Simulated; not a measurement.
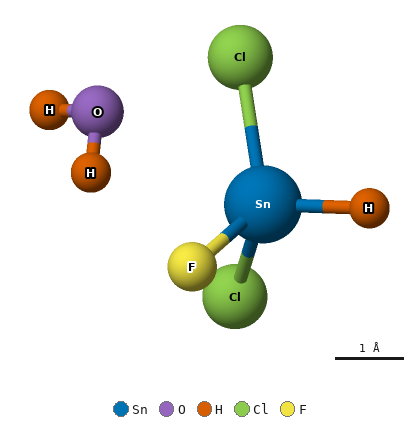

Fig. 1: The structure as given in the input (ball-and-stick view, seen at a tilt). Sticks mark near contacts.

SnH₃Cl₂OF: geometry relaxation

System: SnH₃Cl₂OF.
Method: RKS PBE/def2-SVP.

It belongs to a series of runs on one base structure; here: end point B relaxed.

Log
```
The last accepted step is kept in [file] (removed where the run ends without a failure and the disk answers)
Engine: dft, aarch64-unknown-linux-gnu
Functional definition: PBE
  parameter kappa = 0.804
  parameter beta = 0.06672455060314922
  exchange = pbe_x(kappa = kappa, mu = beta*pi^2/3)
  correlation = pbe_c(beta = beta)
1146 factors; their error is unknown
mean field evaluation 1: about -35658.4417 eV, gradient 6.3e1 eV
mean field evaluation 2: about -35577.3075 eV, gradient 1.7e2 eV
mean field evaluation 4: about -35665.0055 eV, gradient 1.2e1 eV
mean field evaluation 8: about -35665.4058 eV, gradient 1.7e-1 eV
mean field evaluation 16: about -35665.3666 eV, gradient 3.2e-4 eV
mean field -35665.36656784 eV, -1310.6780465142 hartree, gradient 1.8e-5 eV, S^2 0.000000; 0 other end points of the search recorded, 0 dependent functions left out
the calculation of the forces begins
reference -35665.36660704 eV, -1310.6780479549 hartree; 38, 38 occupied and 67, 67 virtual orbitals, 1146 factors
relax step   1: F+E_penalty+E_count = -35665.36656784 eV  Δ(F+E_penalty+E_count) = +0.000e0 eV  max|allowed force component| = 9.979e-1 eV/Å  Δτ_max = 0.0000 Å  (28 SCF iters, accepted)
these checks for a lower state are left out or cut short: starts, cluster_reference, orbital_swaps, neighbouring_geometries, increment
1146 factors; their error is unknown
mean field -35665.42496227 eV, -1310.6801924700 hartree, gradient 1.6e-5 eV, S^2 0.000000; 0 other end points of the search recorded, 0 dependent functions left out
[... from here on the field's lines of each further geometry are left out, up to the last ...]
relax step   2: F+E_penalty+E_count = -35665.42496227 eV  Δ(F+E_penalty+E_count) = -5.839e-2 eV  max|allowed force component| = 4.618e-1 eV/Å  Δτ_max = 0.1949 Å  (29 SCF iters, accepted)
relax step   3: F+E_penalty+E_count = -35665.48238878 eV  Δ(F+E_penalty+E_count) = -5.743e-2 eV  max|allowed force component| = 7.992e-1 eV/Å  Δτ_max = 0.1557 Å  (30 SCF iters, accepted)
relax step   4: F+E_penalty+E_count = -35665.55558970 eV  Δ(F+E_penalty+E_count) = -7.320e-2 eV  max|allowed force component| = 1.635e0 eV/Å  Δτ_max = 0.1952 Å  (34 SCF iters, accepted)
relax step   5: F+E_penalty+E_count = -35665.60837808 eV  Δ(F+E_penalty+E_count) = -5.279e-2 eV  max|allowed force component| = 7.346e-1 eV/Å  Δτ_max = 0.0756 Å  (28 SCF iters, accepted)
relax step   6: F+E_penalty+E_count = -35665.62836580 eV  Δ(F+E_penalty+E_count) = -1.999e-2 eV  max|allowed force component| = 3.445e-1 eV/Å  Δτ_max = 0.1660 Å  (29 SCF iters, accepted)
relax step   7: F+E_penalty+E_count = -35665.64169957 eV  Δ(F+E_penalty+E_count) = -1.333e-2 eV  max|allowed force component| = 1.643e-1 eV/Å  Δτ_max = 0.0699 Å  (28 SCF iters, accepted)
relax step   8: F+E_penalty+E_count = -35665.65509594 eV  Δ(F+E_penalty+E_count) = -1.340e-2 eV  max|allowed force component| = 3.074e-1 eV/Å  Δτ_max = 0.1075 Å  (28 SCF iters, accepted)
relax step   9: F+E_penalty+E_count = -35665.68734721 eV  Δ(F+E_penalty+E_count) = -3.225e-2 eV  max|allowed force component| = 3.797e-1 eV/Å  Δτ_max = 0.1928 Å  (28 SCF iters, accepted)
relax step  10: F+E_penalty+E_count = -35665.73719021 eV  Δ(F+E_penalty+E_count) = -4.984e-2 eV  max|allowed force component| = 4.060e-1 eV/Å  Δτ_max = 0.1966 Å  (29 SCF iters, accepted)
relax step  11: F+E_penalty+E_count = -35665.79653830 eV  Δ(F+E_penalty+E_count) = -5.935e-2 eV  max|allowed force component| = 4.410e-1 eV/Å  Δτ_max = 0.1938 Å  (29 SCF iters, accepted)
relax step  12: F+E_penalty+E_count = -35665.86349128 eV  Δ(F+E_penalty+E_count) = -6.695e-2 eV  max|allowed force component| = 5.403e-1 eV/Å  Δτ_max = 0.1957 Å  (28 SCF iters, accepted)
relax step  13: F+E_penalty+E_count = -35665.90806870 eV  Δ(F+E_penalty+E_count) = -4.458e-2 eV  max|allowed force component| = 2.320e-1 eV/Å  Δτ_max = 0.1996 Å  (29 SCF iters, accepted)
relax step  14: F+E_penalty+E_count = -35665.90730605 eV  Δ(F+E_penalty+E_count) = +7.627e-4 eV  max|allowed force component| = 2.159e-1 eV/Å  Δτ_max = 0.0904 Å  (28 SCF iters, rejected (line search))
relax step  15: F+E_penalty+E_count = -35665.91532884 eV  Δ(F+E_penalty+E_count) = -7.260e-3 eV  max|allowed force component| = 6.248e-2 eV/Å  Δτ_max = 0.0442 Å  (27 SCF iters, accepted)
relax step  16: F+E_penalty+E_count = -35665.91680384 eV  Δ(F+E_penalty+E_count) = -1.475e-3 eV  max|allowed force component| = 3.952e-2 eV/Å  Δτ_max = 0.0297 Å  (26 SCF iters, accepted)
the calculation of the forces begins
reference -35665.91734106 eV, -1310.6982870568 hartree; 38, 38 occupied and 67, 67 virtual orbitals, 1146 factors
relax step  17: F+E_penalty+E_count = -35665.91730277 eV  Δ(F+E_penalty+E_count) = -4.989e-4 eV  max|allowed force component| = 2.557e-2 eV/Å  Δτ_max = 0.0119 Å  (27 SCF iters, accepted)
```

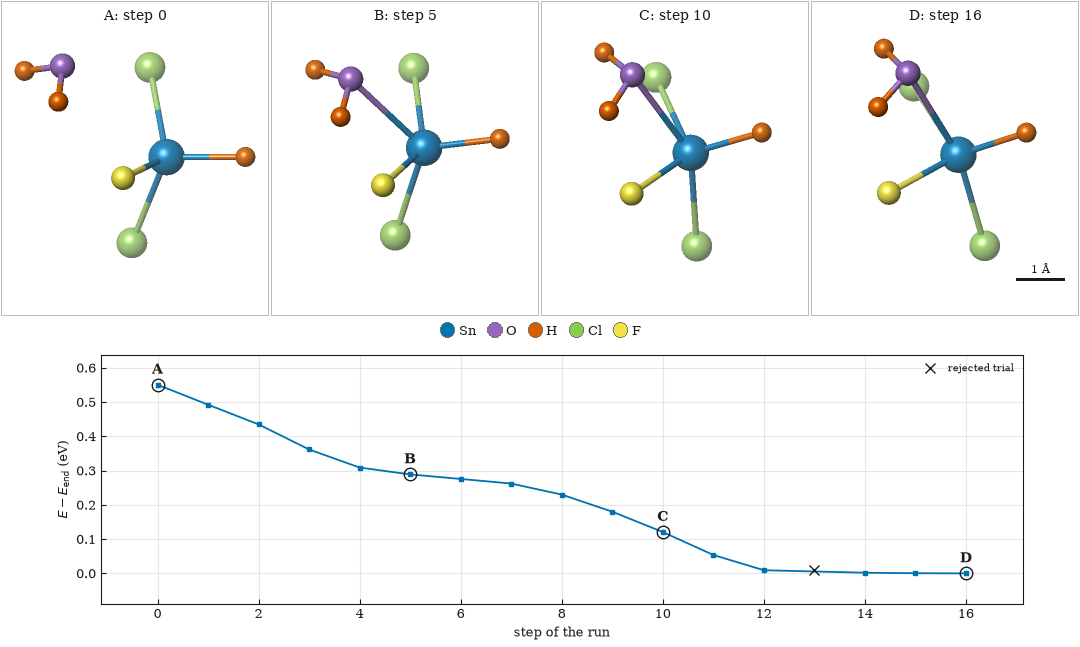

Fig. 2: Frames of the relaxation (ball-and-stick view, seen at a tilt) above the curves, on which the letters mark them (the first geometry is step 0 here and step 1 in the log).

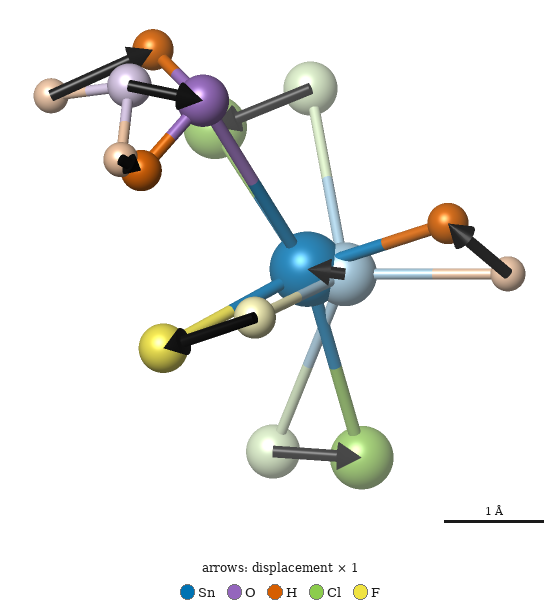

Fig. 3: Start (faint) and end (solid) with the displacements as black arrows, at true length (ball-and-stick view, seen at a tilt). The two geometries are laid on each other by the best rigid fit. After 16 geometry steps the energy has fallen by 0.551 eV. The largest force component goes from 1 to 0.026 eV/Å. The line search rejected the trial step at point 13 (counted from 0) and went back. The atom that moves furthest after the best rigid fit is H3 (1.15 Å). By element the largest moves are H 1.15 Å, F 1.11 Å, Cl 1.07 Å, O 0.80 Å, Sn 0.39 Å. Distances before and after: Sn1–O2 3.160 → 2.489 Å, Sn1–F7 1.914 → 1.985 Å, Sn1–Cl6 2.358 → 2.369 Å, Sn1–H4 1.724 → 1.713 Å. Among the angles that change: Cl5–Sn1–F7 127.6° → 109.3°, H4–Sn1–F7 103.0° → 117.7°, H4–Sn1–Cl5 107.6° → 119.7°. (Atoms are counted from 1 in the order of the input.)

```
1146 factors; their error is unknown
mean field -35665.91730277 eV, -1310.6982856498 hartree, gradient 2.2e-5 eV, S^2 0.000000; 1 other end points of the search recorded, 0 dependent functions left out
the calculation of the forces begins
reference -35665.91734106 eV, -1310.6982870568 hartree; 38, 38 occupied and 67, 67 virtual orbitals, 1146 factors
Total energy: -35665.91734106 eV, -1310.6982870568 hartree
Atom 0 at     0.009787    -0.549605    -0.199747 Å, force    -0.010717    -0.025574     0.002725 eV/Å
Atom 1 at     0.609626     0.119792     2.121298 Å, force    -0.012293    -0.021957     0.006673 eV/Å
Atom 2 at    -0.208027     0.588382     2.393761 Å, force     0.001121     0.006106    -0.007144 eV/Å
Atom 3 at     1.532352     0.134841    -0.583090 Å, force     0.010446     0.002970    -0.001766 eV/Å
Atom 4 at    -1.825278     0.872873     0.317454 Å, force    -0.000770     0.004350     0.007901 eV/Å
Atom 5 at    -0.749015    -1.639176    -2.161429 Å, force    -0.000167     0.003060    -0.003864 eV/Å
Atom 6 at    -0.015539    -2.120300     1.013807 Å, force     0.007734     0.015855    -0.005035 eV/Å
Atom 7 at     0.442091    -0.819907     2.376046 Å, force     0.004645     0.015190     0.000510 eV/Å
Dipole moment:     0.300670     0.345948     0.443943 e Å
```

Trajectory as extended XYZ (Å, eV, eV/Å), 17 frames, from step=1 to step=17
```
8
Properties=species:S:1:pos:R:3:forces:R:3 step=1 energy=-35665.36657
Sn    0.2496   -0.4315   -0.5021   -0.5623   0.9979  -0.7744
O    -0.0766    0.0214    2.6080    0.2120  -0.5596  -0.0454
H    -1.0097   -0.1799    2.8153    0.0233   0.0626  -0.0336
H     1.6496    0.0283   -1.3961   -0.0475  -0.0210  -0.0071
Cl   -0.9988    1.5348   -0.0623    0.0695  -0.1349  -0.0197
Cl   -1.3075   -1.8307   -1.5864    0.0349   0.0241  -0.0216
F     0.9426   -1.6834    0.7683    0.4472  -0.8111   0.9931
H     0.3467   -0.8722    2.6334   -0.1771   0.4420  -0.0912
8
Properties=species:S:1:pos:R:3:forces:R:3 step=2 energy=-35665.42496
Sn    0.2311   -0.4152   -0.4173   -0.0525   0.2030   0.0310
O    -0.0123   -0.0090    2.4849   -0.3484  -0.3328   0.1545
H    -0.9791   -0.1110    2.6356    0.3201   0.1414  -0.0242
H     1.6055    0.0421   -1.3456    0.0127  -0.0070   0.0348
Cl   -1.0333    1.5250    0.0127   -0.1180   0.1229  -0.0638
Cl   -1.2922   -1.8173   -1.5415   -0.0059  -0.0181   0.0088
F     0.9549   -1.6933    0.8801    0.2256  -0.4618   0.0129
H     0.3214   -0.9343    2.5694   -0.0338   0.3523  -0.1541
8
Properties=species:S:1:pos:R:3:forces:R:3 step=3 energy=-35665.48239
Sn    0.2279   -0.4065   -0.3320    0.0226  -0.0485   0.3033
O    -0.0036   -0.0075    2.3630   -0.7992  -0.3803   0.2525
H    -0.9595   -0.0549    2.6384    0.7854   0.1848  -0.2881
H     1.5996    0.0592   -1.2579    0.0494   0.0152   0.0620
Cl   -1.0739    1.5253    0.0334   -0.1909   0.2521  -0.1619
Cl   -1.2789   -1.8071   -1.4801   -0.0326  -0.0385   0.0064
F     0.9878   -1.7750    0.8973    0.0587  -0.1465  -0.1323
H     0.2966   -0.9467    2.4161    0.1066   0.1617  -0.0420
8
Properties=species:S:1:pos:R:3:forces:R:3 step=4 energy=-35665.55559
Sn    0.1911   -0.3715   -0.1454    0.2945  -0.2968  -0.2045
O     0.0571   -0.0442    2.1958   -1.6354  -0.0867   0.5346
H    -0.9072   -0.0042    2.5107    1.3788   0.1900  -0.5337
H     1.5637    0.0991   -1.0703    0.0804   0.0568   0.1528
Cl   -1.1665    1.5840   -0.0508   -0.1559   0.1605   0.0209
Cl   -1.2723   -1.7744   -1.3535   -0.1039  -0.0767   0.0555
F     1.0291   -1.8996    0.9202   -0.2481   0.2776  -0.0888
H     0.3008   -1.0022    2.2714    0.3896  -0.2247   0.0631
8
Properties=species:S:1:pos:R:3:forces:R:3 step=5 energy=-35665.60838
Sn    0.2008   -0.3714   -0.1978    0.0602  -0.1996   0.1770
O     0.0575   -0.0522    2.1997   -0.7346  -0.1616   0.2149
H    -0.8851    0.0097    2.5055    0.5770   0.1605  -0.2615
H     1.6226    0.1292   -1.0337   -0.0285   0.0249   0.0798
Cl   -1.1888    1.5720   -0.0522   -0.0322   0.0336  -0.0307
Cl   -1.3041   -1.8015   -1.3303    0.0019   0.0261   0.0006
F     0.9930   -1.8876    0.8928   -0.0743   0.0884  -0.1176
H     0.3001   -1.0112    2.2941    0.2305   0.0277  -0.0625
8
Properties=species:S:1:pos:R:3:forces:R:3 step=6 energy=-35665.62837
Sn    0.1786   -0.3967   -0.1653   -0.3445   0.3100  -0.0856
O     0.0969   -0.0467    2.1647    0.0524   0.0969  -0.0605
H    -0.8324    0.0462    2.4621    0.1056  -0.0726   0.0017
H     1.6266    0.1635   -0.8713    0.1512   0.0318  -0.0619
Cl   -1.2571    1.5383   -0.0947    0.0431  -0.0776   0.0347
Cl   -1.3210   -1.7821   -1.3538    0.0435  -0.0524  -0.0288
F     0.9137   -1.9329    0.9132    0.0996  -0.2679   0.0794
H     0.3907   -1.0027    2.2232   -0.1509   0.0319   0.1210
8
Properties=species:S:1:pos:R:3:forces:R:3 step=7 energy=-35665.64170
Sn    0.1642   -0.3934   -0.1660    0.0090   0.0433  -0.0658
O     0.1205   -0.0448    2.1518    0.1230  -0.1115  -0.0057
H    -0.7978    0.1061    2.4519   -0.0295  -0.0111   0.0369
H     1.6304    0.1736   -0.8593   -0.0121   0.0048  -0.0036
Cl   -1.2796    1.5280   -0.0569   -0.0153  -0.0534   0.0089
Cl   -1.2925   -1.8086   -1.3763    0.0080   0.0215  -0.0410
F     0.8984   -1.9570    0.8947   -0.0257  -0.0579   0.0369
H     0.3523   -1.0170    2.2383   -0.0574   0.1643   0.0334
8
Properties=species:S:1:pos:R:3:forces:R:3 step=8 energy=-35665.65510
Sn    0.1527   -0.4084   -0.1749    0.1455  -0.1379   0.0528
O     0.1640   -0.0348    2.1583    0.0699  -0.1968  -0.0035
H    -0.7358    0.1911    2.4739    0.0503  -0.0632  -0.0149
H     1.6279    0.1840   -0.8401   -0.0748  -0.0203   0.0349
Cl   -1.3344    1.4717   -0.0333   -0.0400  -0.0158   0.0298
Cl   -1.2561   -1.8044   -1.4662    0.0280   0.0295  -0.0375
F     0.8469   -1.9935    0.8929   -0.1244   0.0971  -0.0459
H     0.3308   -1.0188    2.2676   -0.0544   0.3074  -0.0157
8
Properties=species:S:1:pos:R:3:forces:R:3 step=9 energy=-35665.68735
Sn    0.1221   -0.4425   -0.1816    0.1371  -0.2880   0.0652
O     0.2423   -0.0004    2.1498   -0.0950  -0.1127   0.0968
H    -0.6299    0.3204    2.4857    0.3530  -0.2837  -0.1585
H     1.6182    0.1866   -0.7714   -0.1308  -0.0423   0.0437
Cl   -1.4363    1.3736    0.0413   -0.0489  -0.0603  -0.0028
Cl   -1.1766   -1.8008   -1.6418    0.1133   0.1367   0.0471
F     0.7138   -2.0619    0.9008   -0.2003   0.2706  -0.0890
H     0.3424   -0.9881    2.2953   -0.1284   0.3797  -0.0026
8
Properties=species:S:1:pos:R:3:forces:R:3 step=10 energy=-35665.73719
Sn    0.0970   -0.4670   -0.1733   -0.0254  -0.4060  -0.0570
O     0.3420    0.0260    2.1605   -0.1839   0.0685   0.0346
H    -0.5106    0.4223    2.4732    0.4012  -0.4019  -0.1382
H     1.6026    0.1743   -0.7189   -0.1176  -0.0233   0.0645
Cl   -1.5664    1.2581    0.0849    0.0915  -0.1627   0.0832
Cl   -1.0860   -1.7559   -1.8104    0.2106   0.1930   0.1849
F     0.5596   -2.1101    0.9321   -0.2319   0.3481  -0.1497
H     0.3577   -0.9608    2.3300   -0.1446   0.3843  -0.0224
8
Properties=species:S:1:pos:R:3:forces:R:3 step=11 energy=-35665.79654
Sn    0.0838   -0.5070   -0.1954   -0.2559  -0.3518   0.1712
O     0.4041    0.0780    2.1242    0.1535  -0.0789   0.1122
H    -0.4438    0.4754    2.4363    0.2380  -0.3068  -0.1418
H     1.5955    0.1753   -0.6541   -0.0719  -0.0676  -0.0053
Cl   -1.6262    1.1473    0.2157    0.0338  -0.2013  -0.1197
Cl   -0.9961   -1.7388   -1.9472    0.2353   0.2385   0.2385
F     0.3736   -2.1431    0.9754   -0.1468   0.4410  -0.2804
H     0.4050   -0.9002    2.3232   -0.1859   0.3269   0.0254
8
Properties=species:S:1:pos:R:3:forces:R:3 step=12 energy=-35665.86349
Sn    0.0432   -0.5065   -0.1647   -0.2106  -0.5005  -0.0428
O     0.5276    0.0960    2.1341    0.0429  -0.1080  -0.0781
H    -0.3198    0.5345    2.3703    0.0295  -0.1465   0.0770
H     1.5678    0.1379   -0.6165   -0.0220   0.0306   0.0244
Cl   -1.7729    1.0252    0.2589    0.2554  -0.2479   0.0405
Cl   -0.8594   -1.6707   -2.0502    0.1222   0.1643   0.2066
F     0.1874   -2.1542    1.0104   -0.1231   0.5403  -0.2360
H     0.4221   -0.8753    2.3358   -0.0943   0.2677   0.0085
8
Properties=species:S:1:pos:R:3:forces:R:3 step=13 energy=-35665.90807
Sn    0.0400   -0.5394   -0.1998   -0.0580  -0.0489   0.1377
O     0.5964    0.1147    2.1187   -0.0254  -0.1652   0.0954
H    -0.2405    0.5736    2.3521    0.0401  -0.0003  -0.0064
H     1.5683    0.1491   -0.6018   -0.1173  -0.0685   0.0249
Cl   -1.8060    0.8697    0.3563    0.0301  -0.0048  -0.0683
Cl   -0.7743   -1.6421   -2.1344    0.0483   0.0246   0.0275
F    -0.0015   -2.1005    1.0456    0.0270   0.0312  -0.1689
H     0.4137   -0.8381    2.3416    0.0552   0.2320  -0.0418
8
Properties=species:S:1:pos:R:3:forces:R:3 step=14 energy=-35665.90731 accepted=F
Sn    0.0102   -0.5386   -0.1768   -0.0082   0.0455  -0.2011
O     0.6114    0.0995    2.0813   -0.0031   0.1241   0.2159
H    -0.1723    0.5897    2.4092   -0.0041   0.0471  -0.0364
H     1.5330    0.1521   -0.5767   -0.0533  -0.0321   0.0198
Cl   -1.8517    0.8655    0.2948    0.0373   0.0168   0.0430
Cl   -0.7301   -1.6358   -2.1388   -0.0113  -0.0409  -0.0597
F    -0.0386   -2.1114    1.0337    0.0169  -0.0826   0.0192
H     0.4341   -0.8341    2.3514    0.0260  -0.0780  -0.0008
8
Properties=species:S:1:pos:R:3:forces:R:3 step=15 energy=-35665.91533
Sn    0.0156   -0.5442   -0.1903   -0.0046  -0.0151  -0.0381
O     0.6067    0.1152    2.1136   -0.0285  -0.0625   0.0567
H    -0.2108    0.5877    2.3817    0.0125   0.0135  -0.0096
H     1.5383    0.1386   -0.5910   -0.0253  -0.0120   0.0151
Cl   -1.8218    0.8769    0.3385    0.0091  -0.0146  -0.0239
Cl   -0.7426   -1.6422   -2.1493   -0.0062   0.0105   0.0166
F    -0.0097   -2.1149    1.0310    0.0013   0.0219  -0.0407
H     0.4203   -0.8302    2.3440    0.0417   0.0583   0.0238
8
Properties=species:S:1:pos:R:3:forces:R:3 step=16 energy=-35665.91680
Sn    0.0099   -0.5453   -0.1962   -0.0024  -0.0326  -0.0069
O     0.6078    0.1123    2.1158   -0.0145   0.0241   0.0395
H    -0.2058    0.5859    2.3921    0.0050   0.0098  -0.0042
H     1.5317    0.1390   -0.5851    0.0051   0.0028  -0.0009
Cl   -1.8262    0.8793    0.3153    0.0076  -0.0031   0.0086
Cl   -0.7476   -1.6422   -2.1546   -0.0034   0.0020  -0.0011
F    -0.0094   -2.1149    1.0215   -0.0081  -0.0096  -0.0281
H     0.4354   -0.8272    2.3693    0.0107   0.0067  -0.0070
8
Properties=species:S:1:pos:R:3:forces:R:3 step=17 energy=-35665.91730
Sn    0.0098   -0.5496   -0.1997   -0.0107  -0.0256   0.0027
O     0.6096    0.1198    2.1213   -0.0123  -0.0220   0.0067
H    -0.2080    0.5884    2.3938    0.0011   0.0061  -0.0071
H     1.5324    0.1348   -0.5831    0.0104   0.0030  -0.0018
Cl   -1.8253    0.8729    0.3175   -0.0008   0.0043   0.0079
Cl   -0.7490   -1.6392   -2.1614   -0.0002   0.0031  -0.0039
F    -0.0155   -2.1203    1.0138    0.0077   0.0159  -0.0050
H     0.4421   -0.8199    2.3760    0.0046   0.0152   0.0005
```

The run was set up as follows.

Input
```yaml
crystal:
  periodic: [false, false, false]
  atoms:
    - { symbol: Sn, position_ang: [0.249621, -0.431472, -0.502102] }
    - { symbol: O, position_ang: [-0.076562, 0.021428, 2.607983] }
    - { symbol: H, position_ang: [-1.009727, -0.179898, 2.815271] }
    - { symbol: H, position_ang: [1.649587, 0.028328, -1.396065] }
    - { symbol: Cl, position_ang: [-0.998774, 1.534815, -0.062311] }
    - { symbol: Cl, position_ang: [-1.307463, -1.830673, -1.586416] }
    - { symbol: F, position_ang: [0.942603, -1.683423, 0.76834] }
    - { symbol: H, position_ang: [0.346713, -0.872206, 2.6334] }
basis:
  gaussian: { orbitals: def2-SVP }
hamiltonian:
  xc: pbe
relax:
  f_tol: 0.03
  max_steps: 50
```

Run as:
```bash
dft run input.yaml --threads 2 --pin off --max-ram 3072MiB --backend cpu --events-out ev --progress --plain --runs-dir out
```

Summary

| quantity | value |
| --- | --- |
| outcome | converged |
| total energy | −35665.9173 eV |
| mean-field energy | −35665.9173 eV |
| largest force (length of the vector) at the end | 0.028 eV/Å |
| hardware | 2 threads of Arm Neoverse V1, 24 GiB of memory available, shared host |
| wall time | 39 s (CPU time 75 s) |
| peak memory | 0.15 GiB |
